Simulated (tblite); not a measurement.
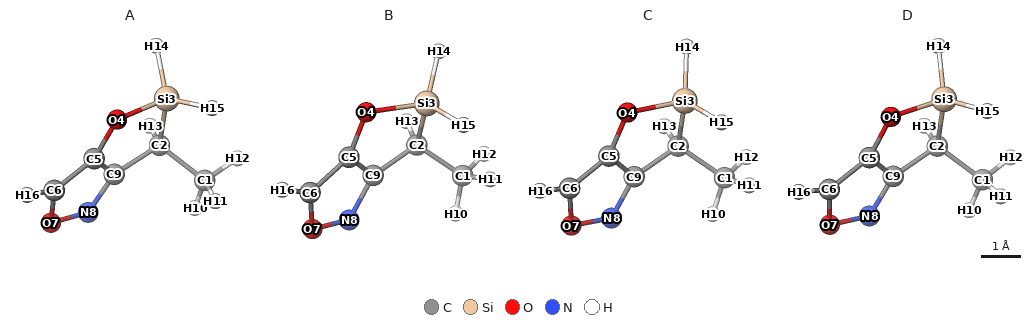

4 geometries from one relaxation of C₅H₇NO₂Si, in shuffled order. Style: ball-and-stick. Shown from a free direction.

Computed with GFN2-xTB geometry optimisation, gas phase (tblite 0.8.0). 

Order the frames from highest to lowest energy.

Answer. B, C, D, A. They are steps 0, 16, 37, 83, at +1.030 eV, +0.088 eV, +0.028 eV relative to the last. The largest move after the best rigid fit is that of H11, 0.71 Å. By element the largest moves are H 0.71 Å, O 0.39 Å, N 0.29 Å, C 0.18 Å, Si 0.14 Å. Among the contacts that change: C5–C9 1.315 → 1.422 Å, O7–N8 1.281 → 1.360 Å, C2–Si3 1.862 → 1.937 Å, N8–C9 1.372 → 1.300 Å. Bond angles that change, for instance: C5–C6–H16 126.5° → 135.1°, O7–C6–H16 125.2° → 117.0°, O4–Si3–H14 114.2° → 107.1°. Among other motions, torsion angles change about C1–C2 by about 30°, C2–Si3 by about 20°, Si3–O4 by about 20°. The energy falls by 1.030 eV in 83 geometry steps.

The GFN2-xTB geometry optimisation behind this (16 atoms in its input) took 1 s of wall time on one thread of Arm Neoverse N1, with a peak memory of 0.18 GiB. The host was shared, so the time is rough.
